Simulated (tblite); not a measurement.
**Geometry relaxation, with input and output: C₃H₁₀N₃Si₂ (part 1 of 4)**

The run: geometry relaxation of C₃H₁₀N₃Si₂, multiplicity 2. Method and program: GFN2-xTB geometry optimisation, gas phase (tblite 0.8.0).

It belongs to a series of runs on one base structure; here: H removed from N.

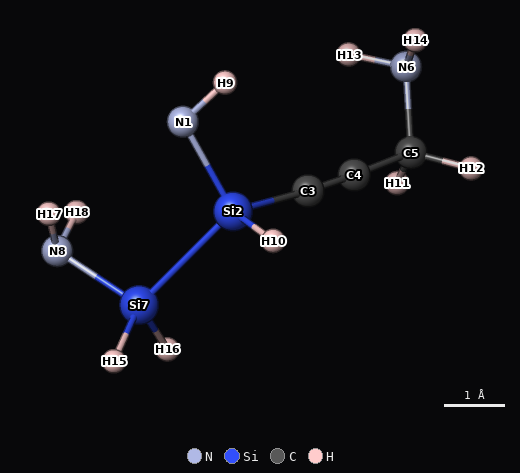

Figure 1. The starting structure (ball-and-stick view, seen at a tilt; atoms are numbered from 1 in the order of the input).

### Input file
```
{"job": {"kind": "relax", "xc": "GFN2-xTB", "basis": "xTB"}, "charge": 0, "multiplicity": 2}
N     -0.148600     1.714700    -1.774900
Si    -0.786100     1.417400    -0.150200
C      0.442300     0.317900     0.774600
C      1.244800    -0.366300     1.310000
C      2.270300    -1.216800     1.941400
N      3.395100    -1.364600     1.015600
Si    -2.856400     0.277000    -0.346700
N     -2.891100    -0.360900    -1.940200
H      0.748100     2.191200    -1.654000
H     -0.959200     2.714800     0.556400
H      1.863300    -2.205700     2.169500
H      2.619000    -0.773200     2.871900
H      3.014200    -1.721400     0.150000
H      3.708600    -0.420300     0.770000
H     -4.018500     1.203400    -0.214400
H     -2.985000    -0.866900     0.610600
H     -2.597100     0.433700    -2.518400
H     -2.072200    -0.967600    -2.009600
```

The first line tells a small driver script what to run in tblite; the rest is the geometry in Å.

Hardware: 1 CPU thread, shared host.

Run as:
```bash
OMP_NUM_THREADS=1 python <driver script> task.json out
```

### Output
```
step      E/eV     max force
  0    -641.84419    3.203
  1    -641.89865    6.579
  2    -642.16484    1.137
  3    -642.22500    1.125
  4    -642.28877    1.176
  5    -642.39527    0.777
  6    -642.44110    0.633
  7    -642.49496    0.412
  8    -642.51909    0.423
  9    -642.54476    0.486
 10    -642.57683    0.496
 11    -642.61385    0.436
 12    -642.64099    0.434
 13    -642.66110    0.343
 14    -642.69193    0.375
 15    -642.70913    0.486
 16    -642.72554    0.383
 17    -642.73332    0.944
 18    -642.75439    0.301
 19    -642.77176    0.292
 20    -642.78531    0.443
 21    -642.79199    0.165
 22    -642.79800    0.168
 23    -642.80525    0.176
 24    -642.80834    0.150
 25    -642.81132    0.125
 26    -642.81424    0.148
 27    -642.81736    0.151
 28    -642.82012    0.113
 29    -642.82210    0.094
 30    -642.82369    0.088
 31    -642.82528    0.093
 32    -642.82736    0.103
 33    -642.82918    0.113
 34    -642.83041    0.074
 35    -642.83109    0.048
 36    -642.83152    0.051
 37    -642.83197    0.061
 38    -642.83241    0.047
 39    -642.83269    0.037
 40    -642.83284    0.025
 41    -642.83297    0.025
 42    -642.83315    0.035
 43    -642.83343    0.041
 44    -642.83381    0.052
 45    -642.83419    0.050
 46    -642.83455    0.044
 47    -642.83492    0.047
 48    -642.83525    0.038
 49    -642.83546    0.038
 50    -642.83561    0.025
 51    -642.83575    0.028
 52    -642.83596    0.032
 53    -642.83626    0.060
 54    -642.83662    0.072
 55    -642.83699    0.062
 56    -642.83739    0.050
 57    -642.83779    0.048
 58    -642.83814    0.046
 59    -642.83838    0.042
 60    -642.83857    0.033
 61    -642.83876    0.031
 62    -642.83896    0.036
 63    -642.83917    0.033
 64    -642.83938    0.043
 65    -642.83960    0.042
 66    -642.83982    0.036
 67    -642.84004    0.030
 68    -642.84023    0.028
 69    -642.84038    0.026
 70    -642.84051    0.030
 71    -642.84063    0.029
 72    -642.84075    0.030
 73    -642.84086    0.023
 74    -642.84096    0.027
 75    -642.84103    0.025
 76    -642.84112    0.024
 77    -642.84122    0.031
 78    -642.84134    0.026
 79    -642.84143    0.027
 80    -642.84152    0.025
 81    -642.84160    0.023
 82    -642.84167    0.021
 83    -642.84172    0.015
 84    -642.84175    0.015
 85    -642.84178    0.019
 86    -642.84184    0.027
 87    -642.84194    0.029
 88    -642.84204    0.022
 89    -642.84210    0.022
 90    -642.84214    0.021
 91    -642.84218    0.018
 92    -642.84223    0.016
 93    -642.84228    0.016
 94    -642.84231    0.013
 95    -642.84233    0.012
 96    -642.84234    0.011
 97    -642.84236    0.013
 98    -642.84239    0.015
 99    -642.84242    0.013
100    -642.84244    0.010
101    -642.84245    0.011
102    -642.84247    0.009
103    -642.84249    0.011
104    -642.84252    0.018
105    -642.84257    0.018
106    -642.84260    0.011
107    -642.84262    0.010
108    -642.84262    0.027
109    -642.84264    0.009
```

### Trajectory as extended XYZ (Å, eV, eV/Å), 45 of the 110 frames kept, from step=0 to step=109
```
18
Properties=species:S:1:pos:R:3:forces:R:3 step=0 energy=-641.84419
N    -0.1486    1.7147   -1.7749   -0.7830  -0.3480   2.4520
Si   -0.7861    1.4174   -0.1502    1.4770   0.5030  -2.0110
C     0.4423    0.3179    0.7746   -2.3300   1.8070  -1.2500
C     1.2448   -0.3663    1.3100    1.6510  -1.7520   1.7520
C     2.2703   -1.2168    1.9414   -0.2690   0.2980  -0.5580
N     3.3951   -1.3646    1.0156    0.0090   0.4990   0.0160
Si   -2.8564    0.2770   -0.3467   -0.5020   0.1290   1.2170
N    -2.8911   -0.3609   -1.9402    1.2660   0.5030  -0.2980
H     0.7481    2.1912   -1.6540   -0.2310  -0.1830  -0.3850
H    -0.9592    2.7148    0.5564   -0.1220  -0.4060   0.1700
H     1.8633   -2.2057    2.1695   -0.0580  -0.0200  -0.0750
H     2.6190   -0.7732    2.8719    0.0730   0.1530   0.0920
H     3.0142   -1.7214    0.1500    0.0580  -0.3710  -0.2570
H     3.7086   -0.4203    0.7700    0.1930  -0.2580   0.2010
H    -4.0185    1.2034   -0.2144    0.4270  -0.2720  -0.0270
H    -2.9850   -0.8669    0.6106    0.0850   0.4380  -0.3270
H    -2.5971    0.4337   -2.5184   -0.4900  -0.3880  -0.3790
H    -2.0722   -0.9676   -2.0096   -0.4540  -0.3300  -0.3330
18
Properties=species:S:1:pos:R:3:forces:R:3 step=2 energy=-642.16484
N    -0.1668    1.7079   -1.7125    0.5710   0.3900  -0.5760
Si   -0.7490    1.4340   -0.2020    0.1910   0.1220   0.9770
C     0.4207    0.3301    0.7707    0.1950  -0.4810   0.5570
C     1.2409   -0.3736    1.3269   -0.9890   0.5410  -0.1520
C     2.2685   -1.2134    1.9323   -0.0850   0.1600   0.0480
N     3.3950   -1.3542    1.0139   -0.2170  -0.2310  -0.2110
Si   -2.8692    0.2799   -0.3164    0.0360  -0.0100   0.0030
N    -2.8586   -0.3462   -1.9419    0.2600   0.3880   0.9320
H     0.7399    2.1844   -1.6661   -0.4060  -0.3220  -0.5110
H    -0.9636    2.7022    0.5612   -0.2400  -0.4540   0.1620
H     1.8623   -2.2062    2.1673    0.0280   0.0590  -0.1110
H     2.6210   -0.7696    2.8737    0.0000   0.0240  -0.1280
H     3.0171   -1.7313    0.1442    0.2240  -0.1430   0.0530
H     3.7151   -0.4253    0.7751    0.2870   0.2020   0.0310
H    -4.0070    1.1963   -0.2150    0.1250  -0.0110   0.0150
H    -2.9826   -0.8552    0.6020    0.0590   0.0890  -0.0270
H    -2.6099    0.4256   -2.5320   -0.1380   0.2230  -0.7230
H    -2.0827   -0.9790   -2.0198    0.0980  -0.5460  -0.3390
18
Properties=species:S:1:pos:R:3:forces:R:3 step=5 energy=-642.39527
N    -0.1721    1.7222   -1.7058   -0.2840   0.1030  -0.1050
Si   -0.6930    1.4602   -0.1674   -0.1010  -0.0240  -0.3920
C     0.3760    0.3236    0.8061   -0.2770  -0.0240   0.3180
C     1.1852   -0.3678    1.3643    0.3450  -0.3180   0.3330
C     2.2504   -1.1955    1.9228   -0.0160  -0.0530  -0.0510
N     3.3774   -1.3478    1.0018   -0.0570   0.1260   0.0580
Si   -2.8566    0.2957   -0.2810    0.5520   0.2710  -0.0420
N    -2.7780   -0.2928   -1.8838    0.3750  -0.0690  -0.6770
H     0.7319    2.1622   -1.7400    0.2380  -0.0820  -0.4060
H    -1.0005    2.6482    0.5958   -0.3290   0.2250   0.5380
H     1.8643   -2.1962    2.1520   -0.0270   0.0120  -0.0330
H     2.6229   -0.7618    2.8590   -0.0150   0.0560  -0.0780
H     3.0408   -1.7588    0.1345    0.0910   0.0550   0.0170
H     3.7485   -0.4240    0.7840    0.0020  -0.1690  -0.0420
H    -3.9888    1.1954   -0.2125   -0.1030   0.1940   0.0410
H    -2.9741   -0.8434    0.5994    0.0330  -0.2050   0.2060
H    -2.6432    0.4205   -2.6043   -0.0940  -0.3740   0.2910
H    -2.0997   -1.0335   -2.0630   -0.3350   0.2750   0.0250
18
Properties=species:S:1:pos:R:3:forces:R:3 step=7 energy=-642.49496
N    -0.1889    1.7433   -1.7102    0.0230   0.3490  -0.1290
Si   -0.6613    1.4790   -0.1651   -0.1470   0.1130  -0.1220
C     0.3332    0.3126    0.8558    0.0320  -0.1410   0.3860
C     1.1591   -0.3751    1.4036   -0.1100   0.1780  -0.2020
C     2.2405   -1.1893    1.9162    0.1800  -0.1690   0.1200
N     3.3630   -1.3371    0.9970    0.0750  -0.1200   0.0180
Si   -2.8152    0.3194   -0.2654    0.1710  -0.0550  -0.2670
N    -2.7066   -0.2596   -1.8746   -0.2540  -0.1680  -0.0850
H     0.7373    2.1380   -1.8177   -0.0380  -0.2690  -0.2870
H    -1.0473    2.6234    0.6536   -0.2080   0.0650   0.3160
H     1.8637   -2.1900    2.1399   -0.0320  -0.1460   0.0610
H     2.6234   -0.7530    2.8444    0.0250   0.0230   0.0500
H     3.0625   -1.7735    0.1290    0.0110   0.1540   0.0680
H     3.7713   -0.4328    0.7868   -0.0600  -0.0110  -0.0880
H    -3.9799    1.2057   -0.2084    0.1730   0.0200   0.0220
H    -2.9653   -0.8455    0.6084    0.1000   0.0900  -0.0300
H    -2.6701    0.3980   -2.6395    0.0670  -0.0110   0.1200
H    -2.1281   -1.0570   -2.0921   -0.0070   0.0990   0.0520
18
Properties=species:S:1:pos:R:3:forces:R:3 step=10 energy=-642.57683
N    -0.2097    1.8050   -1.7221   -0.0380   0.2660   0.2610
Si   -0.6516    1.5090   -0.1699    0.0900   0.0980   0.3450
C     0.2831    0.3086    0.9267    0.0640   0.1670  -0.1020
C     1.1485   -0.3767    1.4196   -0.0260   0.0830  -0.2000
C     2.2455   -1.2006    1.9219   -0.1350   0.0940  -0.0260
N     3.3666   -1.3410    1.0004    0.0840  -0.0770   0.0550
Si   -2.7657    0.3306   -0.2831   -0.2020  -0.1020   0.0190
N    -2.6891   -0.2578   -1.8831   -0.4600  -0.1520   0.1050
H     0.7436    2.0839   -1.9185   -0.1070  -0.2620  -0.1130
H    -1.1088    2.6061    0.7357    0.0460  -0.2330  -0.1290
H     1.8613   -2.2039    2.1402    0.0790  -0.0010   0.0770
H     2.6284   -0.7452    2.8416    0.0180  -0.1050   0.0640
H     3.0769   -1.7675    0.1286   -0.1050  -0.0110  -0.0380
H     3.7793   -0.4422    0.7790   -0.0650   0.0730   0.0350
H    -3.9434    1.2149   -0.2025    0.3120  -0.0550  -0.0140
H    -2.9419   -0.8307    0.6086    0.1620   0.2130  -0.1510
H    -2.6830    0.3815   -2.6530    0.0730   0.2220  -0.1520
H    -2.1489   -1.0676   -2.1085    0.2100  -0.2210  -0.0340
18
Properties=species:S:1:pos:R:3:forces:R:3 step=12 energy=-642.64099
N    -0.2246    1.8672   -1.7087   -0.1150   0.1630   0.3860
Si   -0.6606    1.5288   -0.1593    0.2140  -0.0750   0.3050
C     0.2733    0.3238    0.9521    0.2050   0.1500  -0.2730
C     1.1606   -0.3707    1.3953    0.0620  -0.1060   0.0910
C     2.2483   -1.2096    1.9286   -0.1550   0.1820  -0.1360
N     3.3840   -1.3551    1.0110   -0.2090   0.1220  -0.0620
Si   -2.7555    0.3210   -0.3103    0.0510   0.0380  -0.0270
N    -2.7531   -0.2945   -1.9056   -0.0410  -0.0550  -0.1470
H     0.7402    2.0307   -1.9666   -0.1450  -0.2370  -0.0110
H    -1.1319    2.5958    0.7665    0.0580  -0.1570  -0.1610
H     1.8651   -2.2195    2.1543    0.0950   0.2510  -0.0240
H     2.6328   -0.7519    2.8527   -0.0950  -0.1320  -0.0900
H     3.0676   -1.7511    0.1308   -0.0450  -0.1340   0.0200
H     3.7645   -0.4421    0.7726   -0.0040   0.0030   0.1640
H    -3.8965    1.2163   -0.2006    0.0100   0.1590  -0.0130
H    -2.9142   -0.8050    0.5954    0.1230  -0.0940   0.0700
H    -2.6706    0.3909   -2.6430    0.0120  -0.0810  -0.0200
H    -2.1383   -1.0687   -2.1036   -0.0210   0.0020  -0.0710
18
Properties=species:S:1:pos:R:3:forces:R:3 step=15 energy=-642.70913
N    -0.2431    1.9444   -1.6507    0.3060   0.1910  -0.1490
Si   -0.6353    1.5388   -0.1147   -0.2510  -0.1160  -0.0940
C     0.2925    0.3459    0.9507    0.2960  -0.1090  -0.0170
C     1.1596   -0.3704    1.3909    0.0000   0.0170   0.1100
C     2.2351   -1.1969    1.9191    0.1680  -0.1400   0.1000
N     3.3685   -1.3499    1.0088   -0.0560   0.0360  -0.0740
Si   -2.7383    0.3187   -0.3325    0.0990  -0.0110  -0.1110
N    -2.7854   -0.3184   -1.9299    0.2020   0.0620   0.0280
H     0.7069    1.9500   -2.0174   -0.4240  -0.1830   0.1530
H    -1.1518    2.5637    0.7828   -0.0410   0.2270   0.1500
H     1.8763   -2.2024    2.1589   -0.1450  -0.0610  -0.0520
H     2.6246   -0.7684    2.8491   -0.0440   0.1210   0.0160
H     3.0590   -1.7600    0.1326   -0.0050  -0.0210   0.0080
H     3.7595   -0.4399    0.7886    0.0300   0.0370   0.0060
H    -3.8542    1.2388   -0.2005   -0.0370   0.1360  -0.0240
H    -2.8737   -0.7943    0.5933    0.0850  -0.1030   0.0540
H    -2.6677    0.3831   -2.6502   -0.0510  -0.1340  -0.0340
H    -2.1412   -1.0764   -2.1172   -0.1320   0.0510  -0.0690
18
Properties=species:S:1:pos:R:3:forces:R:3 step=17 energy=-642.73332
N    -0.2505    2.0278   -1.6096    0.7500  -0.0210  -0.3930
Si   -0.6284    1.5444   -0.0912   -0.3940   0.1130  -0.0300
C     0.3146    0.3575    0.9581    0.1280  -0.0210  -0.0860
C     1.1590   -0.3750    1.4086   -0.0470   0.1040   0.0110
C     2.2350   -1.1974    1.9185    0.0850  -0.1540   0.1710
N     3.3517   -1.3412    1.0016    0.2430  -0.1130  -0.0010
Si   -2.7072    0.3215   -0.3545   -0.1540   0.0040   0.2320
N    -2.7819   -0.3251   -1.9438   -0.0160   0.0880   0.1860
H     0.6584    1.8632   -2.0701   -0.8340   0.0250   0.4420
H    -1.1835    2.5506    0.8240    0.0970   0.1120   0.0010
H     1.8727   -2.1951    2.1564   -0.1680  -0.2900   0.0020
H     2.6159   -0.7689    2.8458    0.0970   0.1550   0.1650
H     3.0561   -1.7710    0.1323   -0.0230   0.0870  -0.0350
H     3.7626   -0.4377    0.8013   -0.0110   0.0440  -0.1110
H    -3.8175    1.2690   -0.2016    0.1500  -0.0910  -0.0740
H    -2.8310   -0.7919    0.5961    0.0730   0.0930  -0.1490
H    -2.6759    0.3627   -2.6691   -0.0510   0.0960  -0.2350
H    -2.1590   -1.0873   -2.1413    0.0740  -0.2310  -0.0970
18
Properties=species:S:1:pos:R:3:forces:R:3 step=20 energy=-642.78531
N    -0.2424    2.1032   -1.5702    0.2340  -0.1530  -0.0700
Si   -0.6662    1.5470   -0.0824    0.1140   0.1270   0.1070
C     0.3641    0.3733    0.9292   -0.1050   0.0670  -0.1440
C     1.1710   -0.3744    1.4229    0.0050   0.0540  -0.0640
C     2.2457   -1.2136    1.9346   -0.1200   0.0700  -0.0030
N     3.3583   -1.3439    0.9986    0.0650  -0.0950   0.1660
Si   -2.7010    0.3197   -0.3595   -0.0280  -0.0180  -0.0170
N    -2.7850   -0.3304   -1.9509    0.1890   0.0510  -0.0410
H     0.5847    1.7823   -2.0714   -0.3810   0.0840   0.2090
H    -1.1862    2.5674    0.8438    0.1050   0.0260  -0.0470
H     1.8531   -2.2134    2.1555    0.0920   0.0030   0.0230
H     2.6156   -0.7583    2.8607    0.1010  -0.1330   0.0080
H     3.0446   -1.7692    0.1306    0.0290   0.1520   0.0430
H     3.7573   -0.4303    0.8023   -0.0830  -0.0990  -0.0940
H    -3.7809    1.2906   -0.2120   -0.0040  -0.0660  -0.0490
H    -2.7875   -0.7891    0.5867    0.0010  -0.0130  -0.0590
H    -2.6841    0.3496   -2.6931   -0.1030  -0.0440   0.0060
H    -2.1699   -1.1042   -2.1638   -0.1090  -0.0140   0.0280
18
Properties=species:S:1:pos:R:3:forces:R:3 step=22 energy=-642.79800
N    -0.2413    2.1073   -1.5598   -0.1000   0.0280   0.0410
Si   -0.6692    1.5506   -0.0760    0.0830   0.0640   0.0170
C     0.3728    0.3770    0.9124   -0.0030  -0.0720   0.0190
C     1.1707   -0.3702    1.4229    0.0100   0.0600  -0.0870
C     2.2424   -1.2129    1.9375   -0.0130   0.0340  -0.0230
N     3.3621   -1.3483    1.0046   -0.0460  -0.0250   0.0910
Si   -2.7053    0.3190   -0.3558    0.1150   0.0030  -0.1220
N    -2.7728   -0.3251   -1.9494    0.0880   0.0220  -0.0260
H     0.5664    1.7734   -2.0605   -0.0130  -0.0490  -0.0360
H    -1.1765    2.5737    0.8386    0.0430   0.1190   0.0650
H     1.8527   -2.2162    2.1552    0.0780   0.0690   0.0230
H     2.6203   -0.7615    2.8640    0.0370  -0.1380  -0.0250
H     3.0440   -1.7633    0.1319    0.0290   0.1000   0.0760
H     3.7536   -0.4327    0.7986   -0.0610  -0.0930  -0.0330
H    -3.7791    1.2900   -0.2171   -0.0860  -0.0110  -0.0320
H    -2.7828   -0.7911    0.5821   -0.0190  -0.0760  -0.0020
H    -2.6913    0.3466   -2.7002   -0.0690  -0.0280   0.0210
H    -2.1757   -1.1100   -2.1673   -0.0730  -0.0070   0.0320
```

Cost: the GFN2-xTB geometry optimisation behind this (18 atoms in its input) took 0.87 s of wall time on one thread of Arm Neoverse V2, with a peak memory of 0.18 GiB. The machine was shared, so the time is rough.
